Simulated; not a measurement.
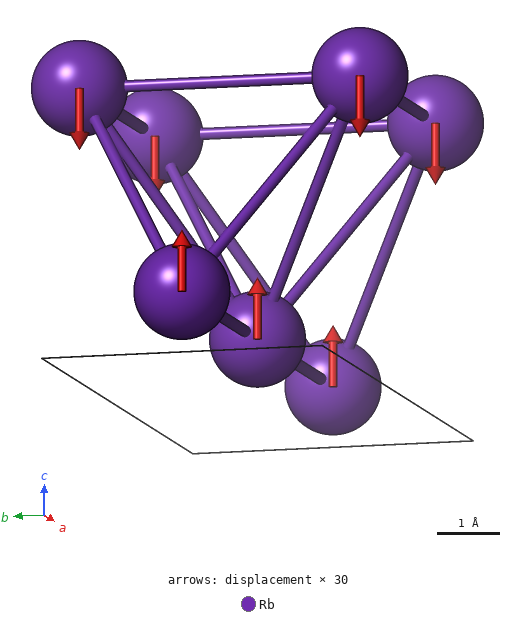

This is a relaxation of a free-standing layer of Rb (a generated structure, set up in P4/nmm). The starting structure is drawn; red arrows show the displacements (the part carried along by the change of the cell is left out), magnified 30 times.

The picture is a ball-and-stick view of the 2 × 1 repeat of the cell, outlined in the plane, without the vacuum, seen from a free direction.

The calculation used DFT PBE, scalar-relativistic, plane waves, PAW. Settings: plane-wave cutoff 420 eV; k-point mesh 12 × 12 × 1; occupations fermi dirac; smearing width 0.15 eV; no spin polarisation; cell and atoms relaxed; force threshold 0.001 eV/Å; at most 60 steps.

**What did the optimiser do to the structure, and how much energy did it gain?**

The largest moves relative to the cell and the layer's centre, 0.034 Å, are those of Rb atoms. In the plane the drawn cell goes a 9.466 → 9.580 Å (+1.2 %), b 4.733 → 4.790 Å (+1.2 %). Some distances before and after: Rb–Rb 4.733 → 4.790 Å, Rb–Rb 5.108 → 5.083 Å. After 4 accepted moves (5 points after the start) the energy has fallen by 1.0 meV per cell of the calculation. Largest force component: 0.0051 eV/Å at the start, 0.00025 eV/Å at the end. At 1 point the geometry stayed and the basis and grid were re-selected for the new cell (energy shift of less than 0.05 meV per cell of the calculation at most each time).

The PBE cell relaxation behind this (2 atoms in its input) needed 1.8 min (wall time) on one thread of Arm Neoverse V2, with a peak memory of 0.77 GiB. The command was `dft run input.yaml --threads 1 --pin off --max-ram 2048MiB --backend cpu --events-out ev --progress --plain --runs-dir out`. The host was shared with other jobs. The program was a development build.
